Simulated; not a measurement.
**FH6NSi2 (built from SMILES N[SiH](F)[SiH3]): a barrier at many levels of theory**

Aim: the barrier and energy of one elementary step (F2–H4 formed, Si1–F2 broken, N3–H4 broken) from LDA up to coupled cluster, on fixed structures, to see where each rung fails.

Method: single points in def2-TZVPP on PBE0-D4/def2-TZVP structures; program: unnamed code, Gaussian basis.

Levels: SPW92, PBE-D4, BLYP-D4, r2SCAN-D4, B97M-V, PBE0-D4, B3LYP-D4, r2SCAN0-D4, BHLYP-D4, CAM-B3LYP-D4, wB97X-V, wB97M-V, B2PLYP, PBE-QIDH, RPA on PBE, Hartree-Fock, MP2, CCSD, CCSD(T). The reference is CCSD(T) at the basis limit, from triple and quadruple zeta. Zero-point energies come from PBE0-D4 vibrations.

Cores are frozen in the correlated methods. B3LYP uses VWN-RPA correlation. B2PLYP carries no dispersion term here.

12 further runs of the same task are left out: 12 set aside as unsound or not needed.

### 1 The three structures

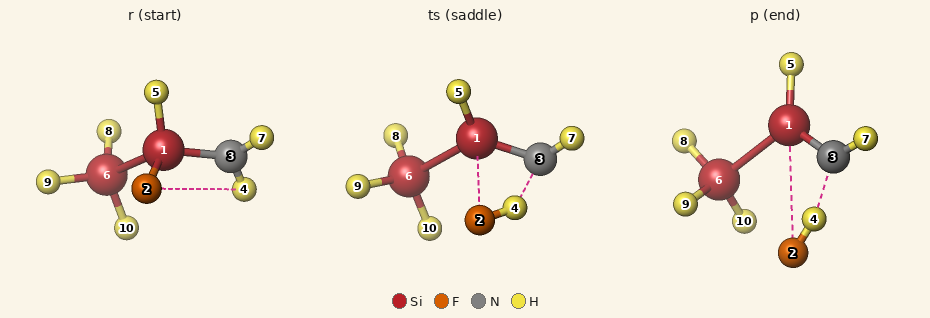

Start, saddle and end (silicon red, fluorine orange, nitrogen grey, hydrogen yellow); broken lines mark the pairs that change.

Charge 0, multiplicity 1. The folders r, ts and p hold the start, the saddle and the end; their coordinates stand in the first inputs.

| pair | r (Å) | ts (Å) | p (Å) |
| --- | --- | --- | --- |
| F2–H4 | 3.260 | 1.012 | 0.979 |
| Si1–F2 | 1.611 | 2.311 | 3.164 |
| N3–H4 | 1.006 | 1.598 | 1.573 |

### 2 wB97M-V/def2-TZVPP

Input file r/in.yaml:

```yaml
crystal:
  periodic: [false, false, false]
  atoms:
    - {symbol: Si, position_ang: [0.559352, 0.670284, -0.106333]}
    - {symbol: F, position_ang: [2.034616, 0.355152, -0.671609]}
    - {symbol: N, position_ang: [-0.584755, 1.019442, -1.314747]}
    - {symbol: H, position_ang: [-0.986779, 0.301402, -1.894129]}
    - {symbol: H, position_ang: [0.705675, 1.895965, 0.717076]}
    - {symbol: Si, position_ang: [-0.147830, -1.227336, 1.067450]}
    - {symbol: H, position_ang: [-0.637236, 1.925317, -1.751136]}
    - {symbol: H, position_ang: [-1.320138, -0.888115, 1.918191]}
    - {symbol: H, position_ang: [0.935373, -1.765553, 1.932010]}
    - {symbol: H, position_ang: [-0.558278, -2.286556, 0.103225]}
basis:
  gaussian: {orbitals: def2-TZVPP}
hamiltonian: {xc: {name: wB97M-V}}
```

Input file ts/in.yaml:

```yaml
crystal:
  periodic: [false, false, false]
  atoms:
    - {symbol: Si, position_ang: [-0.042183, 0.854218, 0.083802]}
    - {symbol: F, position_ang: [1.418431, -0.073424, -1.447930]}
    - {symbol: N, position_ang: [-0.788752, 1.053685, -1.341965]}
    - {symbol: H, position_ang: [0.546417, 0.303661, -1.797616]}
    - {symbol: H, position_ang: [0.625056, 1.947388, 0.856420]}
    - {symbol: Si, position_ang: [-0.184955, -1.204228, 1.169560]}
    - {symbol: H, position_ang: [-0.916195, 1.973310, -1.742611]}
    - {symbol: H, position_ang: [-1.176832, -1.080252, 2.271500]}
    - {symbol: H, position_ang: [1.140120, -1.539883, 1.750355]}
    - {symbol: H, position_ang: [-0.621109, -2.234475, 0.198485]}
basis:
  gaussian: {orbitals: def2-TZVPP}
hamiltonian: {xc: {name: wB97M-V}}
```

Input file p/in.yaml:

```yaml
crystal:
  periodic: [false, false, false]
  atoms:
    - {symbol: Si, position_ang: [-0.406464, 1.051809, 0.303625]}
    - {symbol: F, position_ang: [0.904486, -0.950540, -1.766312]}
    - {symbol: N, position_ang: [0.049441, 1.355225, -1.207412]}
    - {symbol: H, position_ang: [0.624762, -0.012693, -1.729100]}
    - {symbol: H, position_ang: [-1.017243, 2.081254, 1.196005]}
    - {symbol: Si, position_ang: [-0.066569, -1.131001, 1.075646]}
    - {symbol: H, position_ang: [-0.038599, 2.250017, -1.667215]}
    - {symbol: H, position_ang: [-0.567202, -1.148390, 2.478565]}
    - {symbol: H, position_ang: [1.382074, -1.429619, 1.063020]}
    - {symbol: H, position_ang: [-0.864688, -2.066062, 0.253177]}
basis:
  gaussian: {orbitals: def2-TZVPP}
hamiltonian: {xc: {name: wB97M-V}}
```

The command line of these runs was not kept.

After this run come: CCSD(T)/def2-TZVPP; MP2/def2-QZVPP; Vibrations of the start structure; Vibrations of the end structure.

Q: Predict the outcome of this session. Wanted: barrier, CCSD(T)/CBS; reverse barrier, CCSD(T)/CBS; step energy, CCSD(T)/CBS; barrier with zero-point energy; step energy with zero-point energy; imaginary mode at the saddle; largest T1 diagnostic.

**Answer**, as computed:

```
                          quantity          value
              barrier, CCSD(T)/CBS   339.9 kJ/mol
      reverse barrier, CCSD(T)/CBS    40.8 kJ/mol
          step energy, CCSD(T)/CBS  +299.1 kJ/mol
    barrier with zero-point energy   327.1 kJ/mol
step energy with zero-point energy  +291.8 kJ/mol
      imaginary mode at the saddle      224i cm⁻¹
             largest T1 diagnostic          0.016
```

In words: B97M-V is the best functional here (+1.3 kJ/mol from CCSD(T)/CBS); PBE-D4 is the worst (-38.2 kJ/mol). CAM-B3LYP-D4 is as near within the digits shown. By rung, the mean size of the error is: LDA 38.0, GGA 37.3, meta-GGA 5.7, hybrid 12.1, range-separated hybrid 3.3, double hybrid 6.3 kJ/mol. PBE-D4 gives a barrier 38.2 kJ/mol too low, outside chemical accuracy (1 kcal/mol, 4.2 kJ/mol). The barrier rises with the share of exact exchange, from BLYP-D4 through B3LYP-D4 to BHLYP-D4 (-36.4, -11.8, +19.9 kJ/mol). Hartree-Fock, with no correlation, is off by +58.5 kJ/mol. Zero-point motion lowers the barrier by 12.7 kJ/mol.

Time and hardware: 98 of the runs behind this (inputs of 2 to 10 atoms) took 0.1 to 90 s of wall time each (median 2.2 s), on 4 threads (processor not recorded). Among them: CCSD(T)/def2-QZVPP (2 atoms), 0.71 s; PBE0-D4/def2-TZVPP (5 runs, 2 to 10 atoms), 0.25 to 2.2 s each; CAM-B3LYP-D4/def2-TZVPP (5 runs, 2 to 10 atoms), 0.2 to 2.1 s each; wB97M-V/def2-TZVPP (5 runs, 2 to 10 atoms), 0.35 to 5.5 s each; MP2/def2-QZVPP (4 runs, 8 to 10 atoms), 7 to 15 s each; PBE0-D4/def2-TZVP vibrational analysis (5 runs, 2 to 10 atoms), 0.91 to 90 s each. The times give a sense of scale, and aren't a controlled comparison. The program was a development build.
